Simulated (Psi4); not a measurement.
**Be3O3 ((BeO)3 ring) at 3 levels**

Aim: a comparison of 3 runs (HF/def2-SVP, PBE/STO-3G, PBE0/def2-SVP) of Be3O3 ((BeO)3 ring). 

Program for the calculation: Psi4 1.11.

2 further runs of the same task are left out: 2 set aside as unsound or not needed.

## Step 1: Starting point

Be3O3: 6 atoms, total charge 0, spin state singlet. Geometry: a GFN2-xTB relaxation, a rough one for these elements and not checked as a minimum.

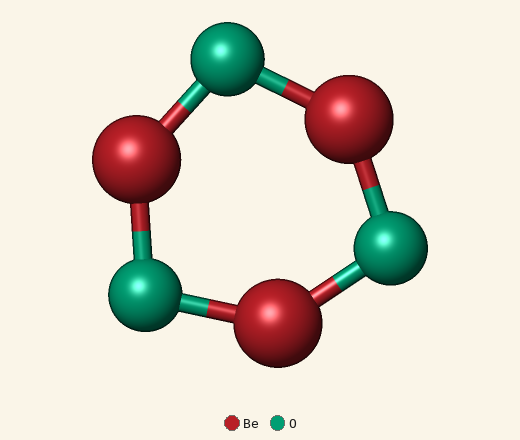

Viewed from a chosen angle; beryllium red, oxygen teal.

## Step 2: Energy and gradient at HF/def2-SVP (run 1)

File job.json:

```json
{
  "schema_name": "qcschema_input",
  "schema_version": 1,
  "molecule": {
    "schema_name": "qcschema_molecule",
    "schema_version": 2,
    "symbols": ["Be", "O", "Be", "O", "Be", "O"],
    "geometry": [-2.45962973, -0.30674034, 0.15080014, -1.2026784, -2.42181631, -0.95368808, 1.41908983, -1.79081786, -0.97606244, 2.84182684, 0.35541969, -0.175291, 1.04044541, 2.0954984, 0.82545127, -1.63903506, 2.06845642, 1.12877121],
    "molecular_charge": 0,
    "molecular_multiplicity": 1,
    "fix_symmetry": "c1",
    "fix_com": true,
    "fix_orientation": true
  },
  "driver": "gradient",
  "model": {
    "method": "hf",
    "basis": "def2-SVP"
  },
  "keywords": {
    "puream": true,
    "e_convergence": 1e-09,
    "d_convergence": 1e-08,
    "scf_type": "pk",
    "scf_properties": ["LOWDIN_CHARGES", "WIBERG_LOWDIN_INDICES", "MAYER_INDICES"]
  }
}
```

Started as:

```console
$ psi4 --qcschema job.json -n 1 --memory 1600MB
```

stdout:

```text
[...]
  Running in c1 symmetry.
[...]
  Nuclear repulsion =  138.932662949014713
[...]
  Multiplicity = 1
[...]
  Nalpha       = 18
  Nbeta        = 18
[...]
    Number of basis functions: 69
[...]
   @RHF iter   1:  -268.15047947826093   -1.54064e+00   1.45360e-02 DIIS/ADIIS
[...]
   @RHF iter  11:  -268.54727762465058   -9.66338e-13   2.65651e-09 DIIS
[...]
    Orbital Energies [Eh]
    ---------------------
    Doubly Occupied:
       1A    -20.494720     2A    -20.494688     3A    -20.494657
       4A     -4.682028     5A     -4.681577     6A     -4.681533
       7A     -1.253765     8A     -1.232432     9A     -1.232293
      10A     -0.585007    11A     -0.583465    12A     -0.570592
      13A     -0.570495    14A     -0.528241    15A     -0.476491
      16A     -0.476215    17A     -0.460694    18A     -0.460613
[...]
  @RHF Final Energy:  -268.54727762465058
   => Energetics <=
    Nuclear Repulsion Energy =            138.9326629490147127
    One-Electron Energy =                -647.0408672786850275
    Two-Electron Energy =                 239.5609267050197673
    Total Energy =                       -268.5472776246505759
[...]
  -Total Gradient:
     Atom            X                  Y                   Z
    ------   -----------------  -----------------  -----------------
       1        0.005601601133     0.000872156338    -0.000255053223
       2        0.016676852903     0.033440177465     0.013110988796
       3       -0.003123189630     0.004041560185     0.002277316277
       4       -0.039050563994    -0.005027535352     0.002255102173
       5       -0.002551895851    -0.004858142005    -0.001841533256
       6        0.022447195440    -0.028468216631    -0.015546820769
[...]
```

The result, in JSON:

```text
{
 "driver": "gradient",
 "model": {
  "method": "hf",
  "basis": "def2-SVP"
 },
 "success": true,
 "return_result": [0.00560160113330016, 0.000872156338145632, -0.00025505322254381485, 0.016676852902668224, 0.03344017746453956, 0.013110988796424625, -0.0031231896303896695, 0.0040415601854388306, 0.0022773162769097327, -0.03905056399424775, -0.005027535351646191, 0.002255102173433771, -0.002551895851437433, -0.004858142005322641, -0.0018415332555975564, 0.022447195440239043, -0.028468216631080567, -0.015546820768999284],
 "properties": {
  "calcinfo_nbasis": 69,
  "calcinfo_nmo": 69,
  "calcinfo_nalpha": 18,
  "calcinfo_nbeta": 18,
  "calcinfo_natom": 6,
  "nuclear_repulsion_energy": 138.9326629490147,
  "return_energy": -268.5472776246506,
  "return_gradient": [0.00560160113330016, 0.000872156338145632, -0.00025505322254381485, 0.016676852902668224, 0.03344017746453956, 0.013110988796424625, -0.0031231896303896695, 0.0040415601854388306, 0.0022773162769097327, -0.03905056399424775, -0.005027535351646191, 0.002255102173433771, -0.002551895851437433, -0.004858142005322641, -0.0018415332555975564, 0.022447195440239043, -0.028468216631080567, -0.015546820768999284],
  "scf_one_electron_energy": -647.040867278685,
  "scf_two_electron_energy": 239.56092670501977,
  "scf_dipole_moment": [-0.0003416470079429246, -0.004557125452986963, 0.00011988232889703632],
  "scf_total_energy": -268.5472776246506,
  "scf_total_gradient": [0.00560160113330016, 0.000872156338145632, -0.00025505322254381485, 0.016676852902668224, 0.03344017746453956, 0.013110988796424625, -0.0031231896303896695, 0.0040415601854388306, 0.0022773162769097327, -0.03905056399424775, -0.005027535351646191, 0.002255102173433771, -0.002551895851437433, -0.004858142005322641, -0.0018415332555975564, 0.022447195440239043, -0.028468216631080567, -0.015546820768999284],
  "scf_iterations": 11
 }
}
```

Wall time 3.9 s (1 thread of AMD EPYC 7B13 (Zen 3), shared host); peak memory 0.23 GiB.

## Step 3: Energy and forces at PBE/STO-3G (run 2)

File input.in:

```
memory 1600 mb

molecule geom {
  0 1
  Be    -1.301580    -0.162320     0.079800
  O     -0.636430    -1.281570    -0.504670
  Be     0.750950    -0.947660    -0.516510
  O      1.503830     0.188080    -0.092760
  Be     0.550580     1.108890     0.436810
  O     -0.867340     1.094580     0.597320
  symmetry c1
  no_reorient
  no_com
}

set globals {
  puream true
  e_convergence 1e-09
  d_convergence 1e-08
  scf_type pk
  dft_radial_points 99
  dft_spherical_points 590
}

e, wfn = gradient("pbe/STO-3G", return_wfn=True)
oeprop(wfn, "WIBERG_LOWDIN_INDICES", "MAYER_INDICES", "LOWDIN_CHARGES")
```

Started as:

```console
$ psi4 -i input.in -o input.out -n 1
```

input.out:

```text
[...]
  Running in c1 symmetry.
[...]
  Nuclear repulsion =  138.932662911041888
[...]
  Multiplicity = 1
[...]
  Nalpha       = 18
  Nbeta        = 18
[...]
    Number of basis functions: 30
[...]
   @RKS iter   1:  -266.19926567873290   -1.47174e+00   8.94435e-03 ADIIS/DIIS
[...]
   @RKS iter  10:  -266.25202539355200   -4.14957e-12   1.67181e-09 DIIS
[...]
  @RKS Final Energy:  -266.25202539355200
   => Energetics <=
    Nuclear Repulsion Energy =            138.9326629110418878
    One-Electron Energy =                -643.9935056209478716
    Two-Electron Energy =                 273.1689617154921734
    DFT Exchange-Correlation Energy =     -34.3601443991381927
    Empirical Dispersion Energy =           0.0000000000000000
    VV10 Nonlocal Energy =                  0.0000000000000000
    Total Energy =                       -266.2520253935520032
[...]
  -Total Gradient:
     Atom            X                  Y                   Z
    ------   -----------------  -----------------  -----------------
       1       -0.004039998911    -0.000255196733     0.000342557748
       2        0.008818521474     0.017632745246     0.006914767972
       3        0.002479884269    -0.002949170630    -0.001565396031
       4       -0.020565191031    -0.002721735902     0.001138021524
       5        0.001490862095     0.003343696814     0.001366793449
       6        0.011820545335    -0.015034110666    -0.008189825332
[...]
```

Wall time 8.4 s (1 thread of AMD EPYC 7B13 (Zen 3), shared host); peak memory 0.47 GiB.

## Step 4: Energy and forces at PBE0/def2-SVP (run 3)

File calc.py:

```python
import psi4

psi4.set_memory('1600 MB')
psi4.set_num_threads(1)
psi4.set_output_file('be3o3.out', False)

geom = psi4.geometry("""
0 1
Be    -2.45962973    -0.30674034     0.15080014
O     -1.20267840    -2.42181631    -0.95368808
Be     1.41908983    -1.79081786    -0.97606244
O      2.84182684     0.35541969    -0.17529100
Be     1.04044541     2.09549840     0.82545127
O     -1.63903506     2.06845642     1.12877121
units au
symmetry c1
""")

options = {'basis': 'def2-SVP', 'reference': 'rks', 'puream': True, 'e_convergence': 1e-09, 'd_convergence': 1e-08, 'scf_type': 'pk', 'dft_radial_points': 99, 'dft_spherical_points': 590}
psi4.set_options(options)

E, wfn = psi4.gradient('pbe0', return_wfn=True)
psi4.oeprop(wfn, 'LOWDIN_CHARGES', 'MAYER_INDICES', 'MULLIKEN_CHARGES')
print('gradient / Eh bohr^-1')
print(E.np.round(6))
print(f'energy = {wfn.energy():.10f} Eh')
```

Started as:

```console
$ python calc.py
```

be3o3.out:

```text
[...]
  Running in c1 symmetry.
[...]
  Nuclear repulsion =  138.932662949014713
[...]
  Multiplicity = 1
[...]
  Nalpha       = 18
  Nbeta        = 18
[...]
    Number of basis functions: 69
[...]
   @RKS iter   1:  -268.91171264275602   -4.63733e-01   1.98602e-02 ADIIS/DIIS
[...]
   @RKS iter  11:  -269.64665287958434   -1.70530e-13   2.89619e-09 DIIS
[...]
  @RKS Final Energy:  -269.64665287958434
   => Energetics <=
    Nuclear Repulsion Energy =            138.9326629490147127
    One-Electron Energy =                -646.8771897205400592
    Two-Electron Energy =                 264.3679372243490207
    DFT Exchange-Correlation Energy =     -26.0700633324079618
    Empirical Dispersion Energy =           0.0000000000000000
    VV10 Nonlocal Energy =                  0.0000000000000000
    Total Energy =                       -269.6466528795843374
[...]
  -Total Gradient:
     Atom            X                  Y                   Z
    ------   -----------------  -----------------  -----------------
       1        0.000660188861     0.000255412987     0.000040537779
       2        0.019007757608     0.038143341263     0.014975382669
       3       -0.000285091103     0.000464443464     0.000307464956
       4       -0.044590229453    -0.005729851234     0.002610853559
       5       -0.000446733134    -0.000618442745    -0.000186412075
       6        0.025656465907    -0.032507795785    -0.017744808759
[...]
```

The script printed:

```text
gradient / Eh bohr^-1
[[ 6.6000e-04  2.5500e-04  4.1000e-05]
 [ 1.9008e-02  3.8143e-02  1.4975e-02]
 [-2.8500e-04  4.6400e-04  3.0700e-04]
 [-4.4590e-02 -5.7300e-03  2.6110e-03]
 [-4.4700e-04 -6.1800e-04 -1.8600e-04]
 [ 2.5656e-02 -3.2508e-02 -1.7745e-02]]
energy = -269.6466528796 Eh
```

It took 14 s on 1 thread of AMD EPYC 7B13 (Zen 3), shared host; peak memory 0.82 GiB.

## Step 5: All runs side by side

| run | level | properties | integration grid | energy (Eh) | dipole moment (D) | HOMO energy (eV) | LUMO energy (eV) | wall time |
| --- | --- | --- | --- | --- | --- | --- | --- | --- |
| 1 | HF/def2-SVP | (lowdin, wiberg, mayer) | – | -268.547278 | 0.01 | -12.53 | 1.25 | 3.9 s |
| 2 | PBE/STO-3G | (wiberg, mayer, lowdin) | 99 radial × 590 angular | -266.252025 | 0.00 | -4.12 | -0.19 | 8.4 s |
| 3 | PBE0/def2-SVP | (lowdin, mayer, mulliken) | 99 radial × 590 angular | -269.646653 | 0.01 | -8.62 | -1.30 | 14 s |

## Step 6: What came out

```
                       quantity          value
            run 3: total energy  -269.64665 Eh
           run 3: dipole moment         0.01 D
             run 3: HOMO energy       -8.62 eV
             run 3: LUMO energy       -1.30 eV
           run 3: HOMO–LUMO gap        7.31 eV
run 3: largest force on an atom     2.323 eV/Å
```

**Reading.** The HOMO–LUMO gap runs from 3.93 eV (PBE/STO-3G) to 13.78 eV (HF/def2-SVP). The two ends differ in method and basis. Totals of different functionals can't be ranked against each other. In run 2 the basis is minimal, so the values are rough. All runs together took 26 s, the longest 14 s.
